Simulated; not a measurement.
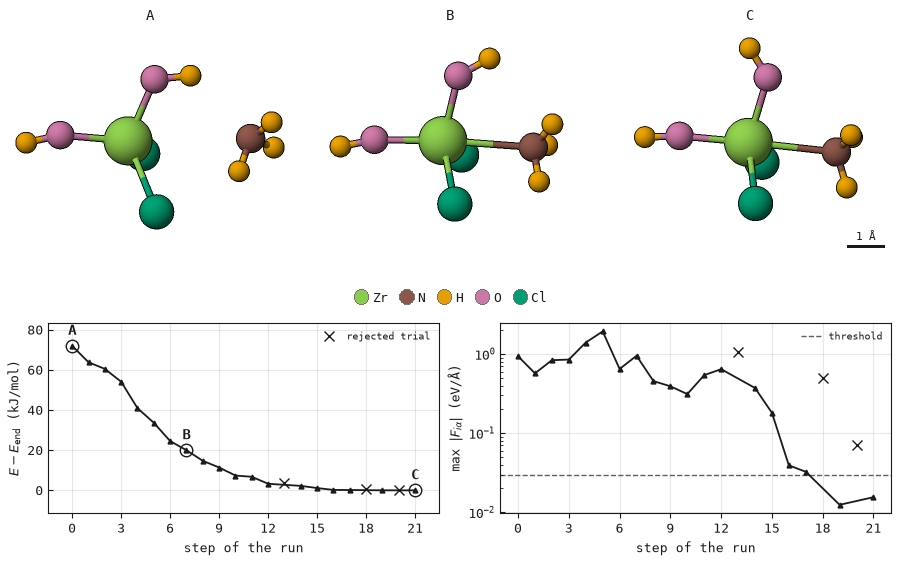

Frames of a relaxation of ZrNH5O2Cl2, marked on the history of the run. A ball-and-stick model, seen face on.

The run was meant to prepare an end point of a later path (reaction) calculation, from a guessed geometry; whether the relaxed structure still is that end point isn't judged here.

These are results of RKS PBE0/def2-SVP, not measurements. (no spin polarisation; force threshold 0.03 eV/Å; at most 50 steps)

### Describe the path.

After 18 accepted moves (21 points after the start) the energy has fallen by 72.0 kJ/mol. The largest force component goes from 0.94 to 0.016 eV/Å. The line search rejected the trial steps at points 13, 18, 20 of the run, counted from 0. The forces were under the threshold at step 19 (counted from 0), but the run went on from there. The atom that moves furthest after the best rigid fit is an H atom (1.40 Å). By element the largest moves are H 1.40 Å, Cl 0.61 Å, Zr 0.59 Å, N 0.58 Å, O 0.54 Å. Near-neighbour distances that change, for instance: H–Zr 4.150 → 2.955 Å, H–Zr 4.031 → 2.965 Å, N–Zr 3.403 → 2.437 Å, H–Zr 3.278 → 2.982 Å. New bonds form, among them: N–Zr (3.40 → 2.44 Å). Bond angles that change, for instance: Zr–O–H 117.8° → 133.0°, Cl–Zr–Cl 110.5° → 120.7°, Zr–O–H 162.6° → 172.5°. The run took 3.5 min on 4 threads of AMD EPYC 7571 (shared host), peak memory 0.4 GiB. From step 0 to 7: an H atom moves most (0.82 Å), energy −52.0 kJ/mol. From step 7 to 21: an H atom moves most (1.10 Å), energy −20.0 kJ/mol.

```csv
step,"E − E(0), kJ/mol","largest force component, eV/Å",note
0,0.00,0.9358,
1,-8.17,0.5702,
2,-11.47,0.8357,
3,-17.88,0.8505,
4,-31.05,1.3972,
5,-38.34,1.9298,
6,-47.44,0.6472,
7,-52.02,0.9504,
8,-57.28,0.4545,
9,-60.61,0.3911,
10,-64.62,0.3117,
11,-65.23,0.5408,
12,-68.71,0.6437,
13,-68.48,1.0490,rejected
14,-69.77,0.3721,
15,-70.84,0.1807,
16,-71.78,0.0392,
17,-71.81,0.0325,
18,-71.32,0.5022,rejected
19,-71.98,0.0124,
20,-71.87,0.0704,rejected
21,-71.99,0.0155,
```

Limits of the set-up: the start holds two separate molecules, 2.4 Å apart at their closest, whose relative position is a soft coordinate and is computed without a dispersion correction.
